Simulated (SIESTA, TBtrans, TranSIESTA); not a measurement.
# Green-function transport: 11 atomic layers of InP(001), P-terminated, between Ag(100) leads (relaxed at zero bias, lead layers held), part 3 of 3

A study of how the conductance of 11 atomic layers of InP(001), P-terminated, between Ag(100) leads (relaxed at zero bias, lead layers held) changes with the level of theory. The current runs along the third cell vector; the first and last atoms are layers of the leads.

SIESTA 5.4.2, TranSIESTA 5.4.2 and TBtrans 5.4.2; PBE, numerical atomic orbitals (DZP), PseudoDojo norm-conserving files converted to PSML; other levels are named step by step (the session's first sound run).

So far, transmission at the Fermi level: step 5 (T(E) at 0 V) 0.0128. Also open channels of the lead: step 5 1.84.

## Step 7: Transmission at zero bias, case periodic cell

This step: PBE, numerical atomic orbitals (DZP), PseudoDojo norm-conserving files converted to PSML; Hamiltonian of the periodic cell between leads' self-energies (TBtrans 5.4.2).

Input file TBT.fdf:

```
TS.Voltage 0 eV
TBT.HS DEV.TSHS
%block TBT.k
  12 0 0 0.0
  0 12 0 0.0
  0 0 1 0.0
%endblock TBT.k
%block TBT.Contour.line
  from -0.62 eV to 0.62 eV
  delta 0.04 eV
  method mid-rule
%endblock TBT.Contour.line
TBT.T.Bulk true
TBT.DOS.Gf true
TBT.T.Eig 0
TBT.Elecs.Eta 0.0001 eV
%include DEV.fdf
```

The run is started by

```
$ OMP_NUM_THREADS=1 mpirun -n 4 tbtrans TBT.fdf > periodic.tbt0.out
```

The log of the run:

```text
[set-up: chosen lines alone; mixer, timer, moment and ruler lines and repeats of a warning are left out throughout]
                           *  WELCOME TO TBtrans  *
reinit: Reading from file TBT.fdf
reinit: System Label: DEV
tbt: Number of transport k-points = 74
tbt: Electronic temperature (reference)             =  300.0000 K
tbt: No applied bias
tbt:           >> Electrodes <<
tbt: >> Left
tbt:   Chemical shift                               =    0.000000 eV
tbt:   Electronic temperature                       =  300.000000 K
[...]
tbt:   Electronic temperature                       =  300.000000 K
tbt:   Electrode self-energy imaginary Eta          =  0.1000E-03 eV
ts:              >> TBtrans contour <<
 Left principal cell is perfect!
 Right principal cell is perfect!
Region (21): [A]-device
  [ 9 -- 29 ]
  [ 1 -- 8 ]
  [ 9 -- 14 ]
  [ 30 -- 37 ]
  [ 23 -- 29 ]
Region (4): [TRI] device region
tbt: [memory] sum of electrode and sparse: 13.775 MB
tbt: Estimated file size of DEV.TBT.nc: 5.829 MB
[...]
Currents (ensure entire Fermi function window):
Left -> Right, V [V] / I [A]:  0.00000     V /  0.00000     A
Left -> Right, V [V] / P [W]:  0.00000     V /  0.00000     W
```

Wall time 3.3 min (4 MPI ranks of Arm Neoverse V2, shared host); peak memory 0.24 GiB.

One spin. Table of transmission by energy, zero at the Fermi level:

```csv
energy (eV),transmission
-0.600,0.0285
-0.480,0.0268
-0.440,0.0353
-0.320,0.0433
-0.240,0.0331
-0.200,0.0167
-0.080,0.0164
0.000,0.0132
0.080,0.0132
0.200,0.0135
0.320,0.0131
0.480,0.0153
0.600,0.0187
```

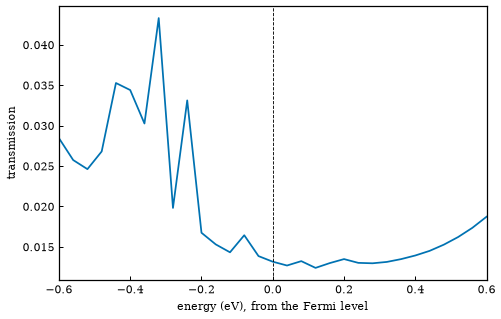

Transmission against energy.

The conductance is 0.0135 G0, 3.2 % over that of the case PBE, DZP. Per area that is a resistance of 0.165 Ω µm².

## Step 8: Self-consistent junction, 0 V, case basis SZP, periodic cell

This step: PBE, numerical atomic orbitals (SZP), PseudoDojo norm-conserving files converted to PSML; periodic run of the junction (SIESTA 5.4.2).

Changed here: basis SZP, periodic cell. A smaller basis is cheaper as a rule and a larger one more complete; the conductance shows what that is worth. The electrode was run again at this level first.

Input file DEV.fdf:

```
SystemLabel DEV
NumberOfAtoms 37
NumberOfSpecies 3
%block ChemicalSpeciesLabel
  1 47 Ag
  2 15 P
  3 49 In
%endblock ChemicalSpeciesLabel
LatticeConstant 1.0 Ang
%block LatticeVectors
  4.150000 0.000000 0.000000
  0.000000 4.150000 0.000000
  0.000000 0.000000 43.138070
%endblock LatticeVectors
AtomicCoordinatesFormat Ang
%block AtomicCoordinatesAndAtomicSpecies
  0.000000 0.000000 1.037500 1
  2.075000 2.075000 1.037500 1
  2.075000 0.000000 3.112500 1
  0.000000 2.075000 3.112500 1
  0.000000 0.000000 5.187500 1
  2.075000 2.075000 5.187500 1
  2.075000 0.000000 7.262500 1
  0.000000 2.075000 7.262500 1
  -0.000000 0.000000 9.327257 1
  2.075000 2.075000 9.313414 1
  2.075000 -0.000000 11.294408 1
  -0.000000 2.075000 11.517834 1
  -0.000000 0.000000 12.956713 2
  2.075000 0.000000 14.521167 3
  2.075000 2.075000 16.022873 2
  0.000000 2.075000 17.519303 3
  0.000000 0.000000 19.021963 2
  2.075000 0.000000 20.531665 3
  2.075000 2.075000 22.041446 2
  -0.000000 2.075000 23.543843 3
  0.000000 0.000000 25.040225 2
  2.075000 0.000000 26.542231 3
  2.075000 2.075000 28.107687 2
  2.075000 0.000000 29.769888 1
  0.000000 2.075000 29.547110 1
  -0.000000 0.000000 31.752005 1
  2.075000 2.075000 31.738611 1
  2.075000 -0.000000 33.806723 1
  0.000000 2.075000 33.809992 1
  0.000000 0.000000 35.875570 1
  2.075000 2.075000 35.875570 1
  2.075000 0.000000 37.950570 1
  0.000000 2.075000 37.950570 1
  0.000000 0.000000 40.025570 1
  2.075000 2.075000 40.025570 1
  2.075000 0.000000 42.100570 1
  0.000000 2.075000 42.100570 1
%endblock AtomicCoordinatesAndAtomicSpecies
XC.Functional GGA
XC.Authors PBE
PAO.BasisSize SZP
PAO.EnergyShift 0.01 Ry
PAO.SplitNorm 0.15
Mesh.Cutoff 300 Ry
ElectronicTemperature 300 K
Spin non-polarized
MaxSCFIterations 200
SCF.MustConverge true
SCF.DM.Tolerance 0.0001
SCF.H.Tolerance 0.001 eV
SCF.Mixer.Method Pulay
SCF.Mixer.Weight 0.05
SCF.Mixer.History 10
WriteMullikenPop 1
%block kgrid.MonkhorstPack
  6 0 0 0.0
  0 6 0 0.0
  0 0 2 0.0
%endblock kgrid.MonkhorstPack
%block TS.Elecs
  Left
  Right
%endblock TS.Elecs
%block TS.Elec.Left
  HS ELEC.TSHS
  DM-init bulk
  chemical-potential Left
  semi-inf-direction -A3
  electrode-position 1
  bulk true
  Eta 0.0001 eV
  Out-of-core true
  tbt.Out-of-core false
%endblock TS.Elec.Left
%block TS.Elec.Right
  HS ELEC.TSHS
  DM-init bulk
  chemical-potential Right
  semi-inf-direction +A3
  electrode-position end -1
  bulk true
  Eta 0.0001 eV
  Out-of-core true
  tbt.Out-of-core false
%endblock TS.Elec.Right
%block TS.ChemPots
  Left
  Right
%endblock TS.ChemPots
%block TS.ChemPot.Left
  mu V/2
  contour.eq
    begin
      C-Left
      T-Left
    end
%endblock TS.ChemPot.Left
%block TS.Contour.C-Left
  part circle
  from -110.0 eV + V/2 to -10 kT + V/2
  points 40
  method g-legendre
%endblock TS.Contour.C-Left
%block TS.Contour.T-Left
  part tail
  from prev to inf
  points 10
  method g-fermi
%endblock TS.Contour.T-Left
%block TS.ChemPot.Right
  mu -V/2
  contour.eq
    begin
      C-Right
      T-Right
    end
%endblock TS.ChemPot.Right
%block TS.Contour.C-Right
  part circle
  from -110.0 eV - V/2 to -10 kT - V/2
  points 40
  method g-legendre
%endblock TS.Contour.C-Right
%block TS.Contour.T-Right
  part tail
  from prev to inf
  points 10
  method g-fermi
%endblock TS.Contour.T-Right
TS.Elecs.Neglect.Principal true
TS.Contours.Eq.Pole 2.5 eV
%block TS.Contours.nEq
  neq
%endblock TS.Contours.nEq
%block TS.Contour.nEq.neq
  part line
  from -|V|/2 - 5 kT to |V|/2 + 5 kT
  delta 0.02 eV
  method mid-rule
%endblock TS.Contour.nEq.neq
Diag.ParallelOverK true
SaveElectrostaticPotential true
DM.UseSaveDM true
SolutionMethod diagon
TS.HS.Save true
```

The run is started by

```
$ OMP_NUM_THREADS=1 mpirun -n 4 siesta DEV.fdf > szp.scf0.out
```

The log of the run:

```text
[...]
initatomlists: Number of atoms, orbitals, and projectors:     37   462   666
siesta: k-grid: Number of k-points = 46
Attempting to read DM from file... Failed...
InitMesh: MESH = 48 x 48 x 450 = 1036800
[...]
iscf     Eharris(eV)        E_KS(eV)     FreeEng(eV)     dDmax    Ef(eV) dHmax(eV)
[...]
scf:   26  -119804.653542  -119804.653543  -119804.675581  0.000026 -2.834536  0.002452
   scf:   27  -119804.653540  -119804.653541  -119804.675582  0.000054 -2.834740  0.001867
   scf:   28  -119804.653540  -119804.653541  -119804.675582  0.000050 -2.834774  0.001184
   scf:   29  -119804.653539  -119804.653540  -119804.675582  0.000029 -2.834894  0.000939
[...]
SCF Convergence by DM+H criterion
max |DM_out - DM_in|         :     0.0000287747
max |H_out - H_in|      (eV) :     0.0009387227
SCF cycle converged after 29 iterations
siesta:         Total = -119804.653540
siesta:         Fermi =      -2.834894
Job completed
```

Wall time 2.8 min (4 MPI ranks); peak memory 1.3 GiB.

Counted from each run's Fermi level, the end layer's on-site energies lie 0.0064 eV from those of the bulk electrode, a small step on average.

## Step 9: T(E) at 0 V, case basis SZP, periodic cell

This step: PBE, numerical atomic orbitals (SZP), PseudoDojo norm-conserving files converted to PSML; Hamiltonian of the periodic cell between leads' self-energies (TBtrans 5.4.2).

TBT.fdf is that of step 7.

The run is started by

```
$ OMP_NUM_THREADS=1 mpirun -n 4 tbtrans TBT.fdf > szp.tbt0.out
```

The log of the run:

```text
[set-up: chosen lines alone; mixer, timer, moment and ruler lines and repeats of a warning are left out throughout]
                           *  WELCOME TO TBtrans  *
reinit: Reading from file TBT.fdf
reinit: System Label: DEV
tbt: Number of transport k-points = 74
tbt: Electronic temperature (reference)             =  300.0000 K
tbt: No applied bias
tbt:           >> Electrodes <<
tbt: >> Left
tbt:   Chemical shift                               =    0.000000 eV
tbt:   Electronic temperature                       =  300.000000 K
[...]
tbt:   Electronic temperature                       =  300.000000 K
tbt:   Electrode self-energy imaginary Eta          =  0.1000E-03 eV
ts:              >> TBtrans contour <<
 Left principal cell is perfect!
 Right principal cell is perfect!
Region (21): [A]-device
  [ 9 -- 29 ]
  [ 1 -- 8 ]
  [ 9 -- 14 ]
  [ 30 -- 37 ]
  [ 23 -- 29 ]
Region (4): [TRI] device region
tbt: [memory] sum of electrode and sparse: 8.505 MB
tbt: Estimated file size of DEV.TBT.nc: 4.077 MB
[...]
Currents (ensure entire Fermi function window):
Left -> Right, V [V] / I [A]:  0.00000     V /  0.00000     A
Left -> Right, V [V] / P [W]:  0.00000     V /  0.00000     W
```

Elapsed: 68 s, on 4 MPI ranks; peak memory 0.21 GiB.

One spin. Table of transmission by energy, zero at the Fermi level:

```csv
energy (eV),transmission
-0.600,0.0256
-0.520,0.0214
-0.440,0.0299
-0.400,0.0282
-0.320,0.0438
-0.240,0.0204
-0.160,0.0132
-0.120,0.0124
-0.040,0.0120
0.000,0.0114
0.040,0.0111
0.120,0.0107
0.160,0.0124
0.240,0.0111
0.320,0.0113
0.400,0.0119
0.440,0.0123
0.520,0.0137
0.600,0.0157
```

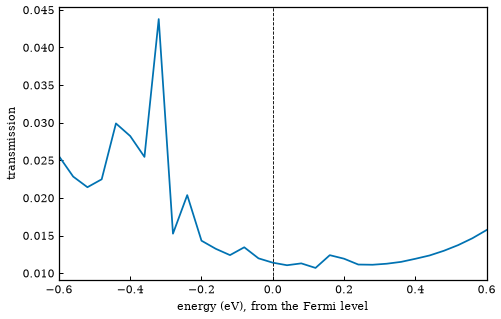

Transmission against energy.

The conductance is 0.0116 G0, 11 % under that of the case PBE, DZP. Per area that is a resistance of 0.192 Ω µm².

## Step 10: The junction at zero bias, case functional LDA, periodic cell

This step: LDA, numerical atomic orbitals (DZP), PseudoDojo norm-conserving files converted to PSML; periodic run of the junction (SIESTA 5.4.2).

Changed here: functional LDA, periodic cell. The functional moves the levels of the channel against the Fermi level. The electrode was run again at this level first.

Changes to DEV.fdf since step 8:

```diff
@@ -54,5 +54,5 @@
 %endblock AtomicCoordinatesAndAtomicSpecies
-XC.Functional GGA
-XC.Authors PBE
-PAO.BasisSize SZP
+XC.Functional LDA
+XC.Authors PW92
+PAO.BasisSize DZP
 PAO.EnergyShift 0.01 Ry
```

The run is started by

```
$ OMP_NUM_THREADS=1 mpirun -n 4 siesta DEV.fdf > lda.scf0.out
```

The log of the run:

```text
[...]
initatomlists: Number of atoms, orbitals, and projectors:     37   662   666
siesta: k-grid: Number of k-points = 46
Attempting to read DM from file... Failed...
InitMesh: MESH = 48 x 48 x 450 = 1036800
[...]
iscf     Eharris(eV)        E_KS(eV)     FreeEng(eV)     dDmax    Ef(eV) dHmax(eV)
[...]
scf:   23  -119765.419545  -119765.419552  -119765.440654  0.000362 -3.129066  0.003190
   scf:   24  -119765.419546  -119765.419549  -119765.440655  0.000169 -3.129415  0.001764
   scf:   25  -119765.419549  -119765.419549  -119765.440655  0.000013 -3.129461  0.001146
   scf:   26  -119765.419550  -119765.419550  -119765.440655  0.000034 -3.129521  0.000919
[...]
SCF Convergence by DM+H criterion
max |DM_out - DM_in|         :     0.0000339286
max |H_out - H_in|      (eV) :     0.0009191715
SCF cycle converged after 26 iterations
siesta:         Total = -119765.419550
siesta:         Fermi =      -3.129521
Job completed
```

Wall time 6.4 min (4 MPI ranks); peak memory 1.6 GiB.

Counted from each run's Fermi level, the end layer's on-site energies lie 0.011 eV from those of the bulk electrode, a small step on average.

## Step 11: T(E) at 0 V, case functional LDA, periodic cell

This step: LDA, numerical atomic orbitals (DZP), PseudoDojo norm-conserving files converted to PSML; Hamiltonian of the periodic cell between leads' self-energies (TBtrans 5.4.2).

TBT.fdf is that of step 9.

The run is started by

```
$ OMP_NUM_THREADS=1 mpirun -n 4 tbtrans TBT.fdf > lda.tbt0.out
```

The log of the run:

```text
[set-up: chosen lines alone; mixer, timer, moment and ruler lines and repeats of a warning are left out throughout]
                           *  WELCOME TO TBtrans  *
reinit: Reading from file TBT.fdf
reinit: System Label: DEV
tbt: Number of transport k-points = 74
tbt: Electronic temperature (reference)             =  300.0000 K
tbt: No applied bias
tbt:           >> Electrodes <<
tbt: >> Left
tbt:   Chemical shift                               =    0.000000 eV
tbt:   Electronic temperature                       =  300.000000 K
[...]
tbt:   Electronic temperature                       =  300.000000 K
tbt:   Electrode self-energy imaginary Eta          =  0.1000E-03 eV
ts:              >> TBtrans contour <<
 Left principal cell is perfect!
 Right principal cell is perfect!
Region (21): [A]-device
  [ 9 -- 29 ]
  [ 1 -- 8 ]
  [ 9 -- 14 ]
  [ 30 -- 37 ]
  [ 23 -- 29 ]
Region (4): [TRI] device region
tbt: [memory] sum of electrode and sparse: 12.913 MB
tbt: Estimated file size of DEV.TBT.nc: 5.829 MB
[...]
Currents (ensure entire Fermi function window):
Left -> Right, V [V] / I [A]:  0.00000     V /  0.00000     A
Left -> Right, V [V] / P [W]:  0.00000     V /  0.00000     W
```

The job ended after 3.4 min (4 MPI ranks; peak memory 0.23 GiB).

One spin. Table of transmission by energy, zero at the Fermi level:

```csv
energy (eV),transmission
-0.600,0.0355
-0.480,0.0310
-0.400,0.0417
-0.320,0.0374
-0.280,0.0408
-0.200,0.0227
-0.080,0.0196
0.000,0.0178
0.080,0.0198
0.200,0.0207
0.320,0.0190
0.480,0.0230
0.600,0.0293
```

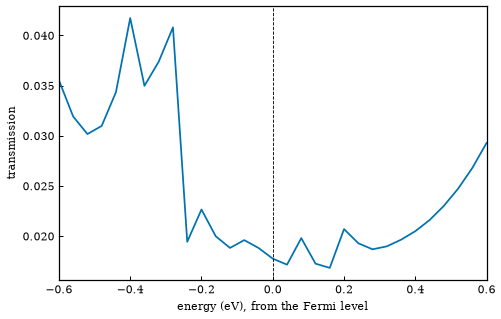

Transmission against energy.

The conductance is 0.0182 G0, 39 % over that of the case PBE, DZP. Per area that is a resistance of 0.122 Ω µm².

## Step 12: The junction at zero bias

This step: PBE, numerical atomic orbitals (DZP), PseudoDojo norm-conserving files converted to PSML; periodic run of the junction (SIESTA 5.4.2).

 The transverse mesh named in this case acts in the transmission step alone.

Changes to DEV.fdf since step 10:

```diff
@@ -54,4 +54,4 @@
 %endblock AtomicCoordinatesAndAtomicSpecies
-XC.Functional LDA
-XC.Authors PW92
+XC.Functional GGA
+XC.Authors PBE
 PAO.BasisSize DZP
```

The run is started by

```
$ OMP_NUM_THREADS=1 mpirun -n 4 siesta DEV.fdf > dense.scf0.out
```

The log of the run:

```text
[...]
initatomlists: Number of atoms, orbitals, and projectors:     37   662   666
siesta: k-grid: Number of k-points = 46
Attempting to read DM from file... Failed...
InitMesh: MESH = 48 x 48 x 450 = 1036800
[...]
iscf     Eharris(eV)        E_KS(eV)     FreeEng(eV)     dDmax    Ef(eV) dHmax(eV)
[...]
scf:   24  -119813.158798  -119813.158798  -119813.181358  0.000309 -2.781026  0.002526
   scf:   25  -119813.158796  -119813.158797  -119813.181360  0.000134 -2.781179  0.001662
   scf:   26  -119813.158795  -119813.158796  -119813.181361  0.000096 -2.781304  0.001211
   scf:   27  -119813.158796  -119813.158796  -119813.181361  0.000023 -2.781306  0.000697
[...]
SCF Convergence by DM+H criterion
max |DM_out - DM_in|         :     0.0000234434
max |H_out - H_in|      (eV) :     0.0006968488
SCF cycle converged after 27 iterations
siesta:         Total = -119813.158796
siesta:         Fermi =      -2.781306
Job completed
```

Wall time 6.9 min (4 MPI ranks); peak memory 1.6 GiB.

Counted from each run's Fermi level, the end layer's on-site energies lie 0.010 eV from those of the bulk electrode, a small step on average.

## Step 13: T(E) at 0 V (run 2)

This step: PBE, numerical atomic orbitals (DZP), PseudoDojo norm-conserving files converted to PSML; Hamiltonian of the periodic cell between leads' self-energies (TBtrans 5.4.2).

Changes to TBT.fdf since step 11:

```diff
@@ -3,4 +3,4 @@
 %block TBT.k
-  12 0 0 0.0
-  0 12 0 0.0
+  24 0 0 0.0
+  0 24 0 0.0
   0 0 1 0.0
```

The run is started by

```
$ OMP_NUM_THREADS=1 mpirun -n 4 tbtrans TBT.fdf > dense.tbt0.out
```

The log of the run:

```text
[set-up: chosen lines alone; mixer, timer, moment and ruler lines and repeats of a warning are left out throughout]
                           *  WELCOME TO TBtrans  *
reinit: Reading from file TBT.fdf
reinit: System Label: DEV
tbt: Number of transport k-points = 290
tbt: Electronic temperature (reference)             =  300.0000 K
tbt: No applied bias
tbt:           >> Electrodes <<
tbt: >> Left
tbt:   Chemical shift                               =    0.000000 eV
tbt:   Electronic temperature                       =  300.000000 K
[...]
tbt:   Electronic temperature                       =  300.000000 K
tbt:   Electrode self-energy imaginary Eta          =  0.1000E-03 eV
ts:              >> TBtrans contour <<
 Left principal cell is perfect!
 Right principal cell is perfect!
Region (21): [A]-device
  [ 9 -- 29 ]
  [ 1 -- 8 ]
  [ 9 -- 14 ]
  [ 30 -- 37 ]
  [ 23 -- 29 ]
Region (4): [TRI] device region
tbt: [memory] sum of electrode and sparse: 13.775 MB
tbt: Estimated file size of DEV.TBT.nc: 22.822 MB
[...]
Currents (ensure entire Fermi function window):
Left -> Right, V [V] / I [A]:  0.00000     V /  0.00000     A
Left -> Right, V [V] / P [W]:  0.00000     V /  0.00000     W
```

Wall time 13 min (4 MPI ranks); peak memory 0.24 GiB.

One spin. Table of transmission by energy, zero at the Fermi level:

```csv
energy (eV),transmission
-0.600,0.0290
-0.520,0.0274
-0.440,0.0361
-0.400,0.0296
-0.320,0.0289
-0.240,0.0144
-0.200,0.0184
-0.160,0.0153
-0.120,0.0136
-0.040,0.0130
0.000,0.0128
0.040,0.0123
0.120,0.0126
0.160,0.0121
0.240,0.0123
0.320,0.0127
0.400,0.0139
0.440,0.0142
0.520,0.0156
0.600,0.0179
```

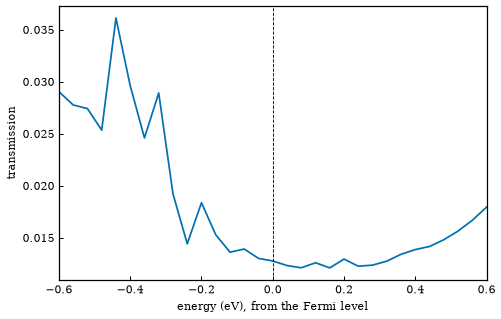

Transmission, plotted against energy.

The conductance is 0.0128 G0, 2.1 % under that of the case PBE, DZP. Per area that is a resistance of 0.174 Ω µm².

## Step 14: The ladder of levels

This step: transmission of one junction over levels of basis, functional and code, with cost (SIESTA post-processed).

The levels are set side by side. They share one geometry, unless a row names other leads, so they differ by the settings that each row names.

Times from shared hosts. Ladder, by row:

```csv
level,program,"T at E_F, sum over listed spins",conductance (G0),r.m.s. of T(E) from the first row,"core-minutes, all zero-bias steps"
"PBE, DZP",TBtrans,0.01279,0.01305,0,58
periodic cell,TBtrans,0.01317,0.01348,0.004804,39.42
"basis SZP, periodic cell",TBtrans,0.01139,0.01161,0.005699,16.23
"functional LDA, periodic cell",TBtrans,0.01776,0.01816,0.008721,40.42
"periodic cell, transverse k mesh 24×24",TBtrans,0.01276,0.01277,0.005459,81.79
```

1e-10 stands for smaller values and for energies where a level's lead has no channel. The transmission by energy, zero at the Fermi level:

```csv
energy (eV),"PBE, DZP",periodic cell,"basis SZP, periodic cell","functional LDA, periodic cell","periodic cell, transverse k mesh …"
-0.600,0.0273,0.0285,0.0256,0.0355,0.0290
-0.520,0.0239,0.0246,0.0214,0.0302,0.0274
-0.440,0.0588,0.0353,0.0299,0.0343,0.0361
-0.400,0.0315,0.0344,0.0282,0.0417,0.0296
-0.320,0.0453,0.0433,0.0438,0.0374,0.0289
-0.280,0.0171,0.0198,0.0152,0.0408,0.0192
-0.240,0.0218,0.0331,0.0204,0.0194,0.0144
-0.200,0.0158,0.0167,0.0143,0.0227,0.0184
-0.120,0.0138,0.0143,0.0124,0.0188,0.0136
0.000,0.0128,0.0132,0.0114,0.0178,0.0128
0.120,0.0122,0.0124,0.0107,0.0173,0.0126
0.200,0.0139,0.0135,0.0119,0.0207,0.0129
0.320,0.0134,0.0131,0.0113,0.0190,0.0127
0.400,0.0144,0.0139,0.0119,0.0205,0.0139
0.480,0.0158,0.0153,0.0130,0.0230,0.0148
0.600,0.0197,0.0187,0.0157,0.0293,0.0179
```

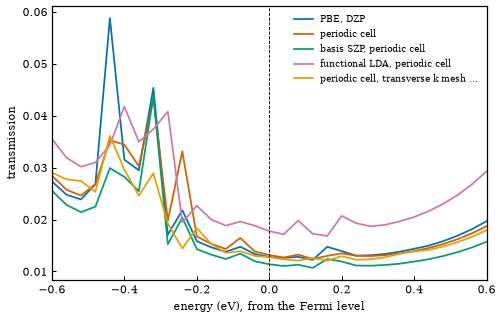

Transmission, plotted against energy.

## Step 15: Results

```yaml
conductance_pbe_dzp: 0.0131 G₀
conductance_periodic_cell: 0.0135 G₀
conductance_basis_szp_periodic_cell: 0.0116 G₀
conductance_functional_lda_periodic_cell: 0.0182 G₀
conductance_periodic_cell_transverse_k_mesh_24x24: 0.0128 G₀
largest_force_component_left_on_a_free_atom_in_the_relaxation_shown_at_its_settings: 0.0775 eV/Å
```

**Reading.** The conductance is 0.0131 G0 by PBE, DZP and spans 0.0116 (basis SZP, periodic cell) to 0.0182 G0 (functional LDA, periodic cell) over the 5 levels of the ladder counted here; side tests aren't counted. So the choice matters moderately. In the case PBE, DZP the junction passes 0.71 % of what the lead's channels allow. Among rungs that give a conductance the cost spans 16 to 82 core-minutes on shared hosts, where costs within about 30 % count as alike and the number of cycles enters too; among the ladder's rungs the cheapest within 10 % of the conductance by PBE, DZP is periodic cell, a match at the Fermi level that need not hold over the whole curve. In the case periodic cell T(E) doesn't run one way near the Fermi level; it lies from 0.013 to 0.016 within 0.08 eV. T(E) is not on one transverse mesh throughout (12×12 and 24×24), so differences between cases hold the meshes' errors too. TranSIESTA warns that the electrodes have fewer than the 20 k-points along the current that it recommends. The first level has open boundaries; rungs on a periodic cell are best compared with each other, since against an open run the change of boundary enters too. The barrier is strained to the lead's lattice, with one termination and registry; semilocal functionals give it too small a gap. Of the session's 17 records, 4 are not shown: repeated electrode runs and relaxations, cycles of the same form as earlier ones, some side tests of settings, or summaries that rest on unsound runs.

[Logs are printed without paths, hosts, clocks, repeated set-up lines and the standing remarks that a program may print on its own settings, such as how far it seeks lower states.]

[Hosts, paths, dates, database ids (printed as entryN), source tags and the programs' standing remarks are cut or masked in the printed files.]

[The hand estimate by Mott's formula is printed only where it lies within 25 % of the full integral.]
